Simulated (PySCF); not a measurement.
**BPH₄: electronic excitations at several levels of theory**

Aim: compute the electronic excitations of BPH₄ (`BP`) at several levels, and see how far they spread and what each costs.

Computed with PySCF 2.14.0, with density-fitted response routines of our own, on a single molecule in the gas phase. Atoms count from 0, in the outputs and in this text.

## (1) Starting geometry

6 atoms, charge 0, multiplicity 1; geometry from: GFN2-xTB. The atoms were then displaced at random by about 0.01 Å, so the start is not that level's minimum.

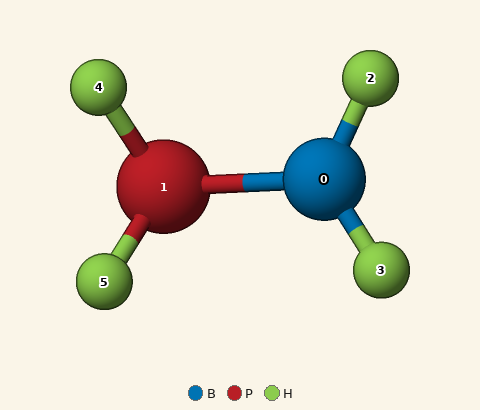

As it starts; boron blue, phosphorus red, hydrogen green, atoms numbered.

## (2) Geometry optimisation at PBE0-D3(BJ)/def2-SVP

Job settings and geometry (Å):

```
{"job": {"xc": "PBE0", "basis": "def2-SVP", "d3": "d3bj", "grid": 1, "shake": 0.01, "kind": "geom"}, "charge": 0, "multiplicity": 1}
B      0.895760     0.024680    -0.003800
P     -0.890870    -0.044440    -0.541300
H      1.371020     1.091390     0.089380
H      1.540770    -0.928330     0.055460
H     -1.504630     0.936610     0.193450
H     -1.387900    -1.109930     0.162150
```

Run with:

```bash
$ OMP_NUM_THREADS=1 python probes_run.py task.json out
```

This one command runs all jobs of the session in turn.

Log:

```text
step   0  E = -368.27344529  max force = 0.023884
step   1  E = -368.27795826  max force = 0.006016
step   2  E = -368.27816210  max force = 0.001562
step   3  E = -368.27818049  max force = 0.000815
step   4  E = -368.27818877  max force = 0.000724
step   5  E = -368.27819210  max force = 0.000225
optimisation converged
```

It took 3.1 s on 1 thread of Arm Neoverse V2, shared host; peak memory 0.28 GiB.

Relaxation path:

```csv
step,energy from step 0 (eV),largest force component (eV/Å)
0,0.0000,1.2282
1,-0.1228,0.3094
2,-0.1284,0.0803
3,-0.1289,0.0419
4,-0.1291,0.0372
5,-0.1292,0.0116
```

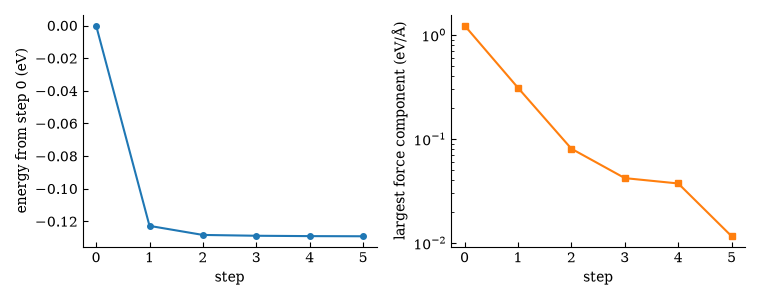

Energy and largest force along the relaxation.

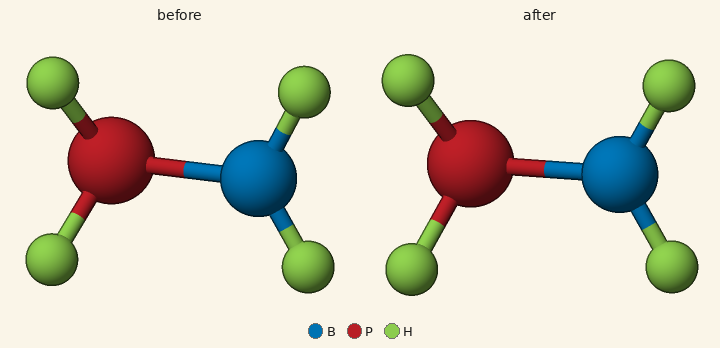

The geometry before (left) and after (right).

Close pairs (by a distance rule), those that changed most:

| bond | before (Å) | after (Å) | change (Å) |
| --- | --- | --- | --- |
| B0–H3 | 1.152 | 1.206 | +0.054 |
| P1–H5 | 1.370 | 1.417 | +0.047 |
| P1–H4 | 1.371 | 1.417 | +0.047 |
| B0–H2 | 1.172 | 1.206 | +0.035 |
| B0–P1 | 1.867 | 1.856 | -0.011 |

The final coordinates are the input of the step that follows.

```
                         at the end point                   value
  point group (found at 0.08 Å tolerance)                      Cs
rotational constants (GHz, main isotopes)  86.707, 13.141, 12.064
                        dipole moment (D)                    0.94
```

## (3) TDDFT and polarisability: CAM-B3LYP/def2-SVPD

Job settings and geometry (Å):

```
{"job": {"kind": "uv", "xc": "CAM-B3LYP", "basis": "def2-SVPD", "ip": true}, "charge": 0, "multiplicity": 1}
B      0.934523     0.081841     0.046646
P     -0.857982    -0.057625    -0.413341
H      1.442910     1.173574     0.118035
H      1.608971    -0.917001     0.094822
H     -1.526610     0.976766     0.287837
H     -1.347159    -1.204385     0.260934
```

Level: TDDFT CAM-B3LYP/def2-SVPD, vertical, gas phase, core orbitals frozen in the response.

Log:

```text
coarse grid: 5192 points
cycle   1  E = -368.3826237869  dE = -1.302e-01  |g| = 1.132e-01  |ddm| = 2.297e+00
cycle   2  E = -368.3891732510  dE = -6.549e-03  |g| = 3.696e-02  |ddm| = 3.577e-01
cycle   3  E = -368.3897055372  dE = -5.323e-04  |g| = 1.533e-02  |ddm| = 8.975e-02
cycle   4  E = -368.3898077195  dE = -1.022e-04  |g| = 2.444e-03  |ddm| = 3.519e-02
cycle   5  E = -368.3898107047  dE = -2.985e-06  |g| = 8.825e-04  |ddm| = 4.830e-03
final grid: 44624 points
cycle   6  E = -368.4333435947  dE = -4.767e-06  |g| = 7.067e-04  |ddm| = 1.404e-02
cycle   7  E = -368.4333437151  dE = -1.204e-07  |g| = 4.521e-04  |ddm| = 2.102e-03
cycle   8  E = -368.4333437936  dE = -7.847e-08  |g| = 8.172e-05  |ddm| = 6.985e-04
cycle   9  E = -368.4333437967  dE = -3.130e-09  |g| = 2.146e-05  |ddm| = 2.112e-04
cycle  10  E = -368.4333437970  dE = -2.449e-10  |g| = 5.309e-06  |ddm| = 5.201e-05
converged SCF energy = -368.4333437970

Static polarisability (au): isotropic 44.963, principal 36.947 41.324 56.618

Singlet excitations
state   eV       nm        f      main configurations
  1   4.9274    251.6   0.09978   H->L 0.89, H-2->L 0.08
  2   6.1376    202.0   0.00076   H-1->L 0.96
  3   6.4578    192.0   0.05650   H-2->L 0.87
  4   6.7545    183.6   0.08394   H->L+1 0.84
  5   6.8755    180.3   0.02925   H->L+2 0.96
  6   7.7598    159.8   0.14230   H->L+3 0.68, H->L+4 0.24
  7   8.2807    149.7   0.05141   H->L+4 0.64, H->L+3 0.18, H->L+1 0.11
  8   8.6397    143.5   0.00201   H-3->L 0.92
  9   9.1372    135.7   0.01986   H-1->L+1 0.93
 10   9.1928    134.9   0.01180   H->L+6 0.66, H-2->L+2 0.23

Triplet excitations (Tamm-Dancoff, eV): 3.5026 5.4652 5.6888 6.0077
Vertical ionisation energy (delta-SCF) = 9.8429 eV
Vertical electron affinity (delta-SCF) = -0.1653 eV
```

It took 6 s on 1 thread of Arm Neoverse V2, shared host; peak memory 0.35 GiB.

The orbitals next to the gap, with their largest atomic shares:

```
orbital      eV                      atoms
 HOMO−3  -13.03  P1 39 %, H5 18 %, H4 18 %
 HOMO−2  -11.22   P1 36 %, B0 34 %, H3 8 %
 HOMO−1  -11.11  B0 38 %, H2 19 %, H3 18 %
   HOMO   -8.76   P1 63 %, B0 20 %, H4 6 %
   LUMO   -0.66   B0 52 %, P1 24 %, H3 9 %
 LUMO+1    1.13   B0 59 %, P1 18 %, H5 7 %
 LUMO+2    1.94  P1 48 %, B0 17 %, H4 15 %
```

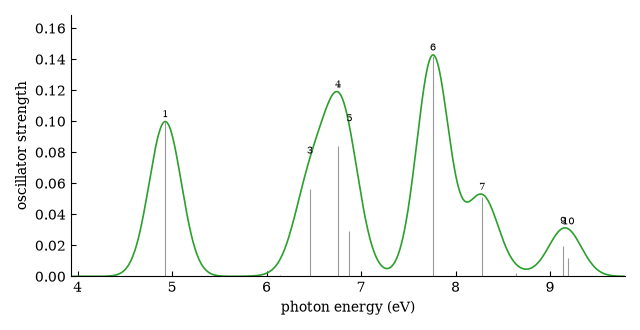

Absorption spectrum from the 10 singlet states computed; above the last one it falls off for lack of states. Lines are broadened to a width of 0.40 eV (Gaussian).

Ground-state properties from the same run:

```csv
property,computed
dipole moment (D),0.78
polarisability (Å³),6.66
HOMO–LUMO gap (eV),8.10
−ε(HOMO) (eV),8.76
```

## (4) Ultraviolet spectrum: wB97X-D/def2-SVPD

Same as in step 3 but for these lines:

```diff
@@ -1,2 +1,2 @@
-{"job": {"kind": "uv", "xc": "CAM-B3LYP", "basis": "def2-SVPD", "ip": true}, "charge": 0, "multiplicity": 1}
+{"job": {"kind": "uv", "xc": "wB97X-D", "basis": "def2-SVPD", "ip": true}, "charge": 0, "multiplicity": 1}
 B      0.934523     0.081841     0.046646
```

Level: TDDFT wB97X-D/def2-SVPD, vertical, gas phase, core orbitals frozen in the response.

Log:

```text
coarse grid: 5192 points
cycle   1  E = -368.3915735762  dE = -1.350e-01  |g| = 1.243e-01  |ddm| = 2.222e+00
cycle   2  E = -368.3993150591  dE = -7.741e-03  |g| = 4.427e-02  |ddm| = 3.480e-01
cycle   3  E = -368.4000456101  dE = -7.306e-04  |g| = 1.659e-02  |ddm| = 1.247e-01
cycle   4  E = -368.4001708982  dE = -1.253e-04  |g| = 3.428e-03  |ddm| = 4.047e-02
cycle   5  E = -368.4001776912  dE = -6.793e-06  |g| = 1.156e-03  |ddm| = 1.026e-02
final grid: 44624 points
cycle   6  E = -368.4430448849  dE = -3.748e-05  |g| = 2.276e-03  |ddm| = 4.892e-02
cycle   7  E = -368.4430473514  dE = -2.466e-06  |g| = 1.216e-03  |ddm| = 7.851e-03
cycle   8  E = -368.4430479925  dE = -6.411e-07  |g| = 3.675e-04  |ddm| = 2.527e-03
cycle   9  E = -368.4430481220  dE = -1.295e-07  |g| = 7.926e-05  |ddm| = 1.205e-03
cycle  10  E = -368.4430481304  dE = -8.468e-09  |g| = 3.237e-05  |ddm| = 2.336e-04
cycle  11  E = -368.4430481315  dE = -1.103e-09  |g| = 6.954e-06  |ddm| = 8.926e-05
cycle  12  E = -368.4430481316  dE = -7.810e-11  |g| = 1.941e-06  |ddm| = 3.073e-05
converged SCF energy = -368.4430481316

Static polarisability (au): isotropic 44.891, principal 37.164 41.130 56.380

Singlet excitations
state   eV       nm        f      main configurations
  1   5.0007    247.9   0.10525   H->L 0.90
  2   6.2007    200.0   0.00072   H-1->L 0.96
  3   6.5160    190.3   0.05805   H-2->L 0.90
  4   6.9202    179.2   0.03499   H->L+2 0.89
  5   6.9324    178.8   0.08555   H->L+1 0.74, H->L+3 0.10, H->L+2 0.08
  6   7.9389    156.2   0.15552   H->L+3 0.54, H->L+4 0.38
  7   8.4390    146.9   0.05791   H->L+4 0.51, H->L+3 0.27, H->L+1 0.14
  8   8.6907    142.7   0.00158   H-3->L 0.93
  9   9.2520    134.0   0.02574   H-1->L+1 0.91
 10   9.3069    133.2   0.01102   H->L+6 0.59, H-2->L+2 0.31

Triplet excitations (Tamm-Dancoff, eV): 3.6517 5.6057 5.8234 6.1623
Vertical ionisation energy (delta-SCF) = 9.8515 eV
```

It took 3.8 s on 1 thread of Arm Neoverse V2, shared host; peak memory 0.35 GiB.

Key values: HOMO -9.32 eV, LUMO 0.09 eV; lowest singlet 5.00 eV.

## (5) TDDFT and polarisability: LC-wPBE/def2-SVPD

Same as in step 4 but for these lines:

```diff
@@ -1,2 +1,2 @@
-{"job": {"kind": "uv", "xc": "wB97X-D", "basis": "def2-SVPD", "ip": true}, "charge": 0, "multiplicity": 1}
+{"job": {"kind": "uv", "xc": "LC-wPBE", "basis": "def2-SVPD", "ip": true}, "charge": 0, "multiplicity": 1}
 B      0.934523     0.081841     0.046646
```

Method: TDDFT LC-wPBE/def2-SVPD, vertical, gas phase, core orbitals frozen in the response.

Log:

```text
coarse grid: 5192 points
cycle   1  E = -368.2556287863  dE = -1.289e-01  |g| = 1.493e-01  |ddm| = 2.230e+00
cycle   2  E = -368.2675918235  dE = -1.196e-02  |g| = 4.310e-02  |ddm| = 3.176e-01
cycle   3  E = -368.2685607356  dE = -9.689e-04  |g| = 1.653e-02  |ddm| = 1.464e-01
cycle   4  E = -368.2687069616  dE = -1.462e-04  |g| = 4.002e-03  |ddm| = 3.863e-02
cycle   5  E = -368.2687187259  dE = -1.176e-05  |g| = 1.288e-03  |ddm| = 1.257e-02
cycle   6  E = -368.2687204060  dE = -1.680e-06  |g| = 3.871e-04  |ddm| = 3.636e-03
final grid: 44624 points
cycle   7  E = -368.3238720688  dE = -1.266e-05  |g| = 2.142e-03  |ddm| = 4.802e-02
cycle   8  E = -368.3238731169  dE = -1.048e-06  |g| = 1.077e-03  |ddm| = 4.058e-03
cycle   9  E = -368.3238734547  dE = -3.378e-07  |g| = 1.072e-04  |ddm| = 2.185e-03
cycle  10  E = -368.3238734646  dE = -9.871e-09  |g| = 3.856e-05  |ddm| = 3.712e-04
cycle  11  E = -368.3238734657  dE = -1.158e-09  |g| = 1.008e-05  |ddm| = 1.004e-04
cycle  12  E = -368.3238734659  dE = -1.319e-10  |g| = 3.068e-06  |ddm| = 4.045e-05
converged SCF energy = -368.3238734659

Static polarisability (au): isotropic 43.899, principal 36.393 40.366 54.939

Singlet excitations
state   eV       nm        f      main configurations
  1   5.0731    244.4   0.09830   H->L 0.85, H-2->L 0.12
  2   6.2032    199.9   0.00064   H-1->L 0.92
  3   6.5710    188.7   0.07660   H-2->L 0.85, H->L 0.11
  4   7.0064    177.0   0.03146   H->L+2 0.94
  5   7.1926    172.4   0.08147   H->L+1 0.65, H->L+3 0.18, H->L+4 0.10
  6   8.1541    152.1   0.15419   H->L+3 0.43, H->L+4 0.43, H->L+5 0.08
  7   8.7963    141.0   0.07603   H->L+4 0.34, H->L+3 0.25, H->L+1 0.25
  8   9.0668    136.7   0.00165   H-3->L 0.87
  9   9.5692    129.6   0.00763   H->L+6 0.50, H-2->L+2 0.30
 10   9.6611    128.3   0.07332   H->L+5 0.50, H-2->L+1 0.21

Triplet excitations (Tamm-Dancoff, eV): 3.5662 5.3979 5.6593 5.9917
Vertical ionisation energy (delta-SCF) = 9.7996 eV
```

It took 5.2 s on 1 thread of Arm Neoverse V2, shared host; peak memory 0.35 GiB.

Key values: HOMO -10.10 eV, LUMO 0.47 eV; lowest singlet 5.07 eV.

## (6) TDDFT and polarisability: PBE0/6-31G*

Same as in step 5 but for these lines:

```diff
@@ -1,2 +1,2 @@
-{"job": {"kind": "uv", "xc": "LC-wPBE", "basis": "def2-SVPD", "ip": true}, "charge": 0, "multiplicity": 1}
+{"job": {"kind": "uv", "xc": "PBE0", "basis": "6-31G*"}, "charge": 0, "multiplicity": 1}
 B      0.934523     0.081841     0.046646
```

Method: TDDFT PBE0/6-31G*, vertical, gas phase, core orbitals frozen in the response.

Log:

```text
coarse grid: 5192 points
cycle   1  E = -368.3924743556  dE = -1.186e-01  |g| = 1.336e-01  |ddm| = 1.967e+00
cycle   2  E = -368.3950887574  dE = -2.614e-03  |g| = 1.193e-01  |ddm| = 3.890e-01
cycle   3  E = -368.4007669668  dE = -5.678e-03  |g| = 1.809e-02  |ddm| = 1.917e-01
cycle   4  E = -368.4008645397  dE = -9.757e-05  |g| = 8.545e-03  |ddm| = 3.401e-02
cycle   5  E = -368.4008928367  dE = -2.830e-05  |g| = 9.282e-04  |ddm| = 1.358e-02
cycle   6  E = -368.4008932372  dE = -4.004e-07  |g| = 1.299e-04  |ddm| = 1.600e-03
final grid: 44624 points
cycle   7  E = -368.3789671225  dE = -5.829e-06  |g| = 3.285e-03  |ddm| = 1.133e-02
cycle   8  E = -368.3789655722  dE =  1.550e-06  |g| = 3.818e-03  |ddm| = 8.547e-03
cycle   9  E = -368.3789711656  dE = -5.593e-06  |g| = 2.310e-04  |ddm| = 5.134e-03
cycle  10  E = -368.3789711890  dE = -2.337e-08  |g| = 4.488e-05  |ddm| = 4.663e-04
cycle  11  E = -368.3789711896  dE = -6.736e-10  |g| = 1.470e-05  |ddm| = 6.813e-05
converged SCF energy = -368.3789711896

Static polarisability (au): isotropic 36.153, principal 23.623 34.585 50.250

Singlet excitations
state   eV       nm        f      main configurations
  1   5.0659    244.7   0.11503   H->L 0.91
  2   6.2294    199.0   0.00135   H-1->L 0.98
  3   6.5789    188.5   0.05424   H-2->L 0.92
  4   7.1672    173.0   0.02559   H->L+1 0.98
  5   8.1183    152.7   0.06379   H->L+2 0.96
  6   8.6461    143.4   0.00378   H-3->L 0.95
  7   9.2323    134.3   0.07955   H->L+3 0.92
  8   9.7940    126.6   0.05904   H-2->L+1 0.78, H-1->L+2 0.11
  9   9.8920    125.3   0.18806   H-1->L+1 0.90
 10  10.3793    119.5   0.00017   H-1->L+2 0.85

Triplet excitations (Tamm-Dancoff, eV): 3.4777 5.4919 5.7442 6.1745
```

Run time: 1 s. Hardware: 1 thread of Arm Neoverse V2, shared host; peak memory 0.35 GiB.

This run: HOMO -7.40 eV, LUMO -1.50 eV; lowest singlet 5.07 eV.

## (7) TDDFT and polarisability: PBE0/def2-SVP

Same as in step 6 but for these lines:

```diff
@@ -1,2 +1,2 @@
-{"job": {"kind": "uv", "xc": "PBE0", "basis": "6-31G*"}, "charge": 0, "multiplicity": 1}
+{"job": {"kind": "uv", "xc": "PBE0", "basis": "def2-SVP"}, "charge": 0, "multiplicity": 1}
 B      0.934523     0.081841     0.046646
```

With the program's defaults for keys left out, this is: TDDFT PBE0/def2-SVP, vertical, gas phase, core orbitals frozen in the response.

Log:

```text
coarse grid: 5192 points
cycle   1  E = -368.2269134349  dE = -1.333e-01  |g| = 1.192e-01  |ddm| = 2.116e+00
cycle   2  E = -368.2288278546  dE = -1.914e-03  |g| = 1.079e-01  |ddm| = 3.666e-01
cycle   3  E = -368.2336020317  dE = -4.774e-03  |g| = 1.984e-02  |ddm| = 1.663e-01
cycle   4  E = -368.2337295334  dE = -1.275e-04  |g| = 8.500e-03  |ddm| = 3.622e-02
cycle   5  E = -368.2337551566  dE = -2.562e-05  |g| = 8.947e-04  |ddm| = 1.344e-02
cycle   6  E = -368.2337555104  dE = -3.538e-07  |g| = 1.637e-04  |ddm| = 1.653e-03
final grid: 44624 points
cycle   7  E = -368.2754990754  dE = -9.592e-06  |g| = 2.720e-03  |ddm| = 1.596e-02
cycle   8  E = -368.2754979354  dE =  1.140e-06  |g| = 3.155e-03  |ddm| = 7.289e-03
cycle   9  E = -368.2755017330  dE = -3.798e-06  |g| = 2.339e-04  |ddm| = 4.334e-03
cycle  10  E = -368.2755017587  dE = -2.568e-08  |g| = 3.809e-05  |ddm| = 4.115e-04
cycle  11  E = -368.2755017592  dE = -5.077e-10  |g| = 1.286e-05  |ddm| = 6.892e-05
converged SCF energy = -368.2755017592

Static polarisability (au): isotropic 37.465, principal 25.652 35.389 51.353

Singlet excitations
state   eV       nm        f      main configurations
  1   4.9487    250.5   0.11034   H->L 0.91
  2   6.0764    204.0   0.00140   H-1->L 0.98
  3   6.4458    192.3   0.06388   H-2->L 0.92
  4   7.1142    174.3   0.01451   H->L+1 0.99
  5   7.7319    160.4   0.04795   H->L+2 0.99
  6   8.4191    147.3   0.00539   H-3->L 0.97
  7   9.5334    130.1   0.00931   H->L+3 0.47, H-1->L+1 0.46
  8   9.7272    127.5   0.04791   H-2->L+1 0.75, H-1->L+2 0.15
  9   9.8780    125.5   0.30876   H->L+3 0.44, H-1->L+1 0.43
 10  10.0403    123.5   0.05001   H-1->L+2 0.84, H-2->L+1 0.12

Triplet excitations (Tamm-Dancoff, eV): 3.3611 5.3373 5.6095 6.2127
```

It took 1.2 s on 1 thread of Arm Neoverse V2, shared host; peak memory 0.35 GiB.

Key values: HOMO -7.45 eV, LUMO -1.70 eV; lowest singlet 4.95 eV.

## (8) Ultraviolet spectrum: PBE0/def2-TZVP

Same as in step 7 but for these lines:

```diff
@@ -1,2 +1,2 @@
-{"job": {"kind": "uv", "xc": "PBE0", "basis": "def2-SVP"}, "charge": 0, "multiplicity": 1}
+{"job": {"kind": "uv", "xc": "PBE0", "basis": "def2-TZVP"}, "charge": 0, "multiplicity": 1}
 B      0.934523     0.081841     0.046646
```

Method: TDDFT PBE0/def2-TZVP, vertical, gas phase, core orbitals frozen in the response.

Log:

```text
coarse grid: 5192 points
cycle   1  E = -368.4140163859  dE = -1.218e-01  |g| = 1.585e-01  |ddm| = 1.590e+00
cycle   2  E = -368.4152131193  dE = -1.197e-03  |g| = 1.409e-01  |ddm| = 2.945e-01
cycle   3  E = -368.4224876227  dE = -7.275e-03  |g| = 3.059e-02  |ddm| = 1.588e-01
cycle   4  E = -368.4227991449  dE = -3.115e-04  |g| = 1.007e-02  |ddm| = 3.327e-02
cycle   5  E = -368.4228304303  dE = -3.129e-05  |g| = 2.080e-03  |ddm| = 1.134e-02
cycle   6  E = -368.4228314396  dE = -1.009e-06  |g| = 2.193e-04  |ddm| = 1.811e-03
final grid: 44624 points
cycle   7  E = -368.4216819822  dE = -1.338e-05  |g| = 4.215e-03  |ddm| = 1.779e-02
cycle   8  E = -368.4216802672  dE =  1.715e-06  |g| = 4.391e-03  |ddm| = 6.585e-03
cycle   9  E = -368.4216858293  dE = -5.562e-06  |g| = 5.855e-04  |ddm| = 4.106e-03
cycle  10  E = -368.4216859657  dE = -1.364e-07  |g| = 6.639e-05  |ddm| = 5.839e-04
cycle  11  E = -368.4216859670  dE = -1.262e-09  |g| = 2.250e-05  |ddm| = 7.612e-05
cycle  12  E = -368.4216859671  dE = -1.734e-10  |g| = 4.248e-06  |ddm| = 2.589e-05
converged SCF energy = -368.4216859671

Static polarisability (au): isotropic 42.880, principal 33.466 39.245 55.930

Singlet excitations
state   eV       nm        f      main configurations
  1   4.8521    255.5   0.10310   H->L 0.92
  2   6.0433    205.2   0.00101   H-1->L 0.98
  3   6.3695    194.7   0.05232   H-2->L 0.92
  4   6.8214    181.8   0.02464   H->L+1 0.98
  5   7.0696    175.4   0.09389   H->L+2 0.99
  6   8.0772    153.5   0.15201   H->L+3 0.91
  7   8.3178    149.1   0.00256   H-3->L 0.96
  8   9.0038    137.7   0.06449   H->L+4 0.92
  9   9.2066    134.7   0.01031   H->L+5 0.44, H-1->L+2 0.26, H-2->L+1 0.26
 10   9.2608    133.9   0.00498   H->L+5 0.53, H-1->L+2 0.38

Triplet excitations (Tamm-Dancoff, eV): 3.3091 5.3172 5.5339 5.8803
```

It took 2.2 s on 1 thread of Arm Neoverse V2, shared host; peak memory 0.37 GiB.

In short: HOMO -7.52 eV, LUMO -1.81 eV; lowest singlet 4.85 eV.

## (9) Excited states and response: PBE0/aug-cc-pVDZ

Same as in step 8 but for these lines:

```diff
@@ -1,2 +1,2 @@
-{"job": {"kind": "uv", "xc": "PBE0", "basis": "def2-TZVP"}, "charge": 0, "multiplicity": 1}
+{"job": {"kind": "uv", "xc": "PBE0", "basis": "aug-cc-pVDZ"}, "charge": 0, "multiplicity": 1}
 B      0.934523     0.081841     0.046646
```

Method: TDDFT PBE0/aug-cc-pVDZ, vertical, gas phase, core orbitals frozen in the response.

Log:

```text
coarse grid: 5192 points
cycle   1  E = -368.3891427999  dE = -1.008e-01  |g| = 1.241e-01  |ddm| = 5.142e+00
cycle   2  E = -368.3906233328  dE = -1.481e-03  |g| = 1.161e-01  |ddm| = 8.737e-01
cycle   3  E = -368.3961825987  dE = -5.559e-03  |g| = 1.975e-02  |ddm| = 3.186e-01
cycle   4  E = -368.3963091303  dE = -1.265e-04  |g| = 8.774e-03  |ddm| = 7.076e-02
cycle   5  E = -368.3963371263  dE = -2.800e-05  |g| = 1.119e-03  |ddm| = 2.523e-02
cycle   6  E = -368.3963376811  dE = -5.548e-07  |g| = 2.046e-04  |ddm| = 3.350e-03
final grid: 44624 points
cycle   7  E = -368.4049849878  dE = -8.566e-06  |g| = 3.000e-03  |ddm| = 6.559e-02
cycle   8  E = -368.4049835047  dE =  1.483e-06  |g| = 3.519e-03  |ddm| = 1.709e-02
cycle   9  E = -368.4049882262  dE = -4.722e-06  |g| = 2.682e-04  |ddm| = 9.050e-03
cycle  10  E = -368.4049882608  dE = -3.464e-08  |g| = 3.892e-05  |ddm| = 6.216e-04
cycle  11  E = -368.4049882614  dE = -5.693e-10  |g| = 1.317e-05  |ddm| = 1.119e-04
converged SCF energy = -368.4049882614

Static polarisability (au): isotropic 46.413, principal 38.834 41.920 58.484

Singlet excitations
state   eV       nm        f      main configurations
  1   4.8592    255.2   0.10324   H->L 0.92
  2   6.0379    205.3   0.00078   H-1->L 0.98
  3   6.3143    196.4   0.04852   H->L+1 0.71, H-2->L 0.26
  4   6.4213    193.1   0.09381   H-2->L 0.66, H->L+1 0.27
  5   6.7419    183.9   0.02476   H->L+2 0.82, H->L+4 0.14
  6   7.0760    175.2   0.08618   H->L+3 0.87, H->L+6 0.08
  7   7.3788    168.0   0.01505   H->L+4 0.82, H->L+2 0.15
  8   7.6476    162.1   0.02266   H->L+5 0.82, H->L+6 0.10
  9   7.7626    159.7   0.00869   H->L+6 0.74, H->L+5 0.15
 10   8.2861    149.6   0.00076   H->L+7 0.80, H-3->L 0.18

Triplet excitations (Tamm-Dancoff, eV): 3.3620 5.3041 5.5740 5.9417
```

It took 2 s on 1 thread of Arm Neoverse V2, shared host; peak memory 0.37 GiB.

In short: HOMO -7.53 eV, LUMO -1.80 eV; lowest singlet 4.86 eV.

(Continued in part 2 of 2.)
